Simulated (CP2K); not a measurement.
# Core excitations of carboxyacetonitrile at the O K edge

The O K edge of one free molecule of carboxyacetonitrile (C₃H₃NO₂), computed by linear-response time-dependent DFT in CP2K (PBE with 45 % exact exchange, aug-cc-pVDZ basis) at a relaxed geometry; the core level is corrected by the GW2X method. Each line is drawn as a Gaussian of 0.6 eV full width. Dashed lines mark the ionisation thresholds.

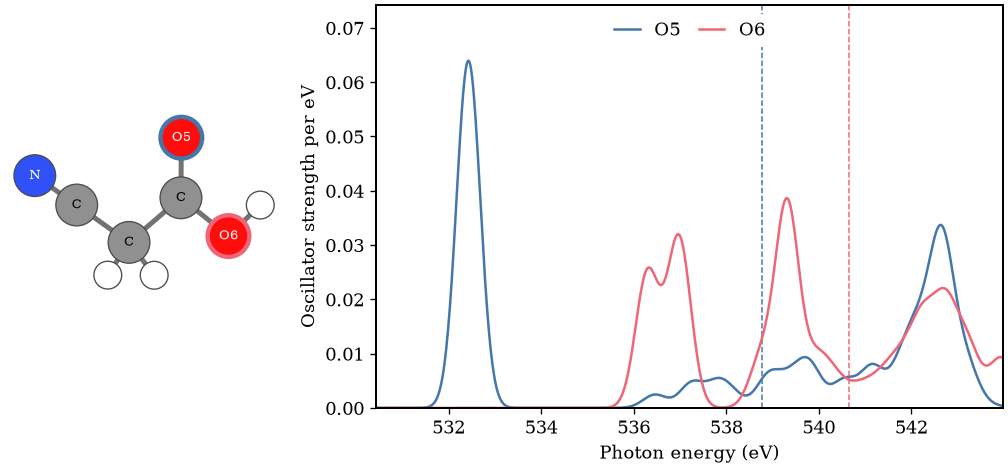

The first maxima lie at 532.4 eV for O5 (bonded to C) and 536.3 eV for O6 (bonded to C and H). The level of O6 is the deepest: its ionisation energy, 540.7 eV, exceeds that of O5 by 1.9 eV. Measured lines are widened by vibrations, which aren't included, and lines and thresholds may lie up to about 3 eV away. Lines above the threshold stand for a continuum and depend on the basis set.

Run time: 26 s on 2 threads of Arm Neoverse V1, shared host (CP2K, core-level spectrum, PBEh(45%), all-electron, C3H3NO2, 9 atoms, basis aug-cc-pVDZ).
